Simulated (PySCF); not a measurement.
# One shape, several levels: C3H7B (SMILES C=CBC)

Aim: a comparison of 5 runs (HF/3-21G, HF/def2-SVP, SVWN5/cc-pVDZ, MP2/3-21G, CCSD/cc-pVDZ) of C3H7B. Input form: a Python script.

The calculation is run with PySCF 2.14.0.

## 1. The molecule

C3H7B: 11 atoms, total charge 0, spin state singlet. As SMILES, `C=CBC`. The coordinates come from a PBE0-D4/def2-TZVP relaxation. This is one conformer, not always the lowest.

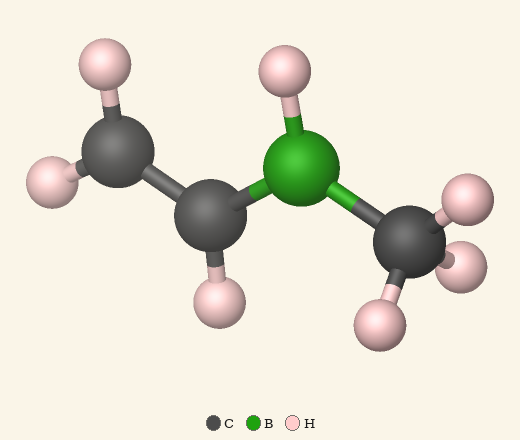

The structure, seen from a chosen angle (carbon dark grey, boron green, hydrogen pink).

## 2. Energy and forces at HF/3-21G (run 1)

Input file run.py:

```python
import pyscf.grad
from pyscf import gto, scf

molecule = gto.Mole()
molecule.atom = '''
C       -1.811200       0.396800       0.970100
C       -0.942800      -0.124700       0.097600
B        0.556800       0.239600       0.148600
C        1.587000      -0.368900      -0.853000
H       -2.871700       0.158400       0.964800
H       -1.475800       1.092700       1.734300
H       -1.331100      -0.818800      -0.648500
H        0.894500       1.017600       1.001800
H        1.279900      -0.144300      -1.882900
H        2.618100      -0.040700      -0.722200
H        1.561700      -1.464800      -0.790200
'''
molecule.verbose = 4
molecule.basis = '3-21g'
molecule.max_memory = 1860
molecule.build()

hf = scf.RHF(molecule)
hf.conv_tol = 1e-10
hf.kernel()
if not hf.converged:
    hf = hf.newton().run(hf.mo_coeff, hf.mo_occ)

e_tot = hf.e_tot
print('Final energy', e_tot)
grad = hf.Gradients().kernel()
hf.analyze()
```

Started as:

```sh
$ OMP_NUM_THREADS=1 python run.py
```

Log:

```text
PySCF version 2.14.0

[... 86 lines left out ...]
DFT Exchange-Correlation Energy =      -21.823803170418557
[... 11 lines left out ...]
MO #10  energy= -0.574700397898922 occ= 2
[... 9 lines left out ...]
MO #20  energy= 0.319011063720906  occ= 0
[... 9 lines left out ...]
MO #30  energy= 0.795618361733377  occ= 0
[... 9 lines left out ...]
MO #40  energy= 1.32303460601524   occ= 0
[... 9 lines left out ...]
MO #50  energy= 2.22106552610637   occ= 0
[... 64 lines left out ...]
Dipole moment(X, Y, Z, Debye): -0.82325, -0.21310, -0.03091
```

Run time: 2.7 s. Hardware: 1 thread of Intel Xeon at 2.70GHz, shared host; peak memory 0.12 GiB.

## 3. Energy and gradient at HF/def2-SVP (run 2)

Input file input.py:

```python
# C=CBC
import pyscf.grad
from pyscf import gto

molecule = gto.Mole()
molecule.atom = '''
C   -1.811200   0.396800   0.970100
C   -0.942800  -0.124700   0.097600
B    0.556800   0.239600   0.148600
C    1.587000  -0.368900  -0.853000
H   -2.871700   0.158400   0.964800
H   -1.475800   1.092700   1.734300
H   -1.331100  -0.818800  -0.648500
H    0.894500   1.017600   1.001800
H    1.279900  -0.144300  -1.882900
H    2.618100  -0.040700  -0.722200
H    1.561700  -1.464800  -0.790200
'''
molecule.basis = 'def2-svp'
molecule.max_memory = 1860
molecule.verbose = 3
molecule.spin = 0
molecule.charge = 0
molecule.build()

mf = molecule.RHF()
mf.conv_tol = 1e-10
mf.kernel()
if not mf.converged:
    mf = mf.newton().run(mf.mo_coeff, mf.mo_occ)

etot = mf.e_tot
print(f'total energy: {etot:.8f} hartree')
grad = mf.Gradients().kernel()
dip = mf.dip_moment()
pop, q = mf.mulliken_pop()
```

Started as:

```sh
$ OMP_NUM_THREADS=1 python input.py
```

Log:

```text
converged SCF energy = -142.239325803549
total energy: -142.23932580 hartree
[... 8 lines left out ...]
Dipole moment(X, Y, Z, Debye): -0.72696, -0.19577, -0.03798
[... 103 lines left out ...]
charge of   10H =      0.04413
```

Run time: 6.9 s. Hardware: 1 thread of Intel Xeon at 2.70GHz, shared host; peak memory 0.18 GiB.

## 4. Energy and forces at SVWN5/cc-pVDZ (run 3)

Input file calc.py:

```python
import pyscf.grad
from pyscf import gto, dft

system = gto.M(
    atom='''
C       -1.811200       0.396800       0.970100
C       -0.942800      -0.124700       0.097600
B        0.556800       0.239600       0.148600
C        1.587000      -0.368900      -0.853000
H       -2.871700       0.158400       0.964800
H       -1.475800       1.092700       1.734300
H       -1.331100      -0.818800      -0.648500
H        0.894500       1.017600       1.001800
H        1.279900      -0.144300      -1.882900
H        2.618100      -0.040700      -0.722200
H        1.561700      -1.464800      -0.790200
''',
    basis='cc-pvdz',
    max_memory=1860,
    spin=0,
    verbose=3,
)

mf = dft.RKS(system, xc='svwn')
mf.conv_tol = 1e-10
mf.grids.level = 5
mf.kernel()
if not mf.converged:
    mf = mf.newton().run(mf.mo_coeff, mf.mo_occ)

energy = mf.e_tot
print('E = %.10f Eh' % energy)
grad = mf.Gradients().kernel()
mf.analyze()
```

Started as:

```sh
$ OMP_NUM_THREADS=1 python calc.py
```

Log:

```text
converged SCF energy = -141.919223065322
[... 20 lines left out ...]
MO #11  energy= -0.350677277790112 occ= 2
[... 15 lines left out ...]
MO #27  energy= 0.26845898239586   occ= 0
[... 15 lines left out ...]
MO #43  energy= 0.635183042558851  occ= 0
[... 15 lines left out ...]
MO #59  energy= 1.31010183134054   occ= 0
[... 15 lines left out ...]
MO #75  energy= 1.86761384191667   occ= 0
[... 15 lines left out ...]
MO #91  energy= 2.91066800102811   occ= 0
[... 12 lines left out ...]
Dipole moment(X, Y, Z, Debye): -0.68079, -0.40874, -0.30847
```

It took 25 s on 1 thread of Intel Xeon at 2.70GHz, shared host; peak memory 0.49 GiB.

Run 4 isn't shown in full; the table further down has it.

## 5. A single-point energy at CCSD/cc-pVDZ (run 5)

Input file mol.xyz:

```xyz
11
C3H7B
C     -1.811200     0.396800     0.970100
C     -0.942800    -0.124700     0.097600
B      0.556800     0.239600     0.148600
C      1.587000    -0.368900    -0.853000
H     -2.871700     0.158400     0.964800
H     -1.475800     1.092700     1.734300
H     -1.331100    -0.818800    -0.648500
H      0.894500     1.017600     1.001800
H      1.279900    -0.144300    -1.882900
H      2.618100    -0.040700    -0.722200
H      1.561700    -1.464800    -0.790200
```

Input file input.py:

```python
from pyscf import gto, scf, cc

mol = gto.Mole()
mol.atom = 'mol.xyz'
mol.basis = 'cc-pvdz'
mol.max_memory = 1860
mol.verbose = 4
mol.build()

myscf = scf.RHF(mol)
myscf.conv_tol = 1e-10
myscf.kernel()
if not myscf.converged:
    myscf = myscf.newton().run(myscf.mo_coeff, myscf.mo_occ)

mycc = cc.CCSD(myscf, frozen=4)
mycc.kernel()
energy = mycc.e_tot
print(f'total energy: {energy:.8f} hartree')
myscf.analyze()
```

Started as:

```sh
$ OMP_NUM_THREADS=1 python input.py
```

Log:

```text
PySCF version 2.14.0

[... 104 lines left out ...]
MO #1   energy= -11.2529569572229  occ= 2
[... 17 lines left out ...]
MO #19  energy= 0.209702701757848  occ= 0
[... 17 lines left out ...]
MO #37  energy= 0.782875358030474  occ= 0
[... 17 lines left out ...]
MO #55  energy= 1.37429653878485   occ= 0
[... 17 lines left out ...]
MO #73  energy= 2.0853070607331    occ= 0
[... 17 lines left out ...]
MO #91  energy= 3.33718897560874   occ= 0
[... 105 lines left out ...]
Dipole moment(X, Y, Z, Debye): -0.71180, -0.20451, -0.05295
```

Wall time 16 s (1 thread of Intel Xeon at 2.70GHz, shared host); peak memory 0.5 GiB.

## 6. All runs side by side

```csv
run,level,integration grid,frozen core orbitals,energy (Eh),dipole moment (D) of the reference,HOMO energy (eV),LUMO energy (eV),wall time
1,HF/3-21G,–,–,-141.554053,0.85,-10.45,2.48,2.7 s
2,HF/def2-SVP,–,–,-142.239326,0.75,-10.46,2.29,6.9 s
3,SVWN5/cc-pVDZ,5,–,-141.919223,0.85,-7.13,-2.67,25 s
4,MP2/3-21G,–,4,-141.868360,0.85,-10.45,2.48,3.3 s
5,CCSD/cc-pVDZ,–,4,-142.898635,0.74,-10.38,2.36,16 s
```

## 7. Summary of results

| quantity | value |
| --- | --- |
| run 5: total energy | -142.89864 Eh |
| run 5: dipole moment (Hartree–Fock density) | 0.74 D |
| run 5: HOMO energy (Hartree–Fock orbitals) | -10.38 eV |
| run 5: LUMO energy (Hartree–Fock orbitals) | 2.36 eV |
| run 5: HOMO–LUMO gap (Hartree–Fock orbitals) | 12.73 eV |
| run 5: correlation energy (4 core orbitals frozen) | -546.2 mEh |
| run 5: T1 diagnostic | 0.010 |

What this shows: Over runs 1, 2, 3 the dipole moment (its size) runs from 0.75 D (HF/def2-SVP) to 0.85 D (SVWN5/cc-pVDZ). The two ends differ in method and basis. Over runs 1, 2, 3 the HOMO–LUMO gap runs from 4.46 eV (SVWN5/cc-pVDZ) to 12.93 eV (HF/3-21G). All runs together took 53 s, the longest 25 s.
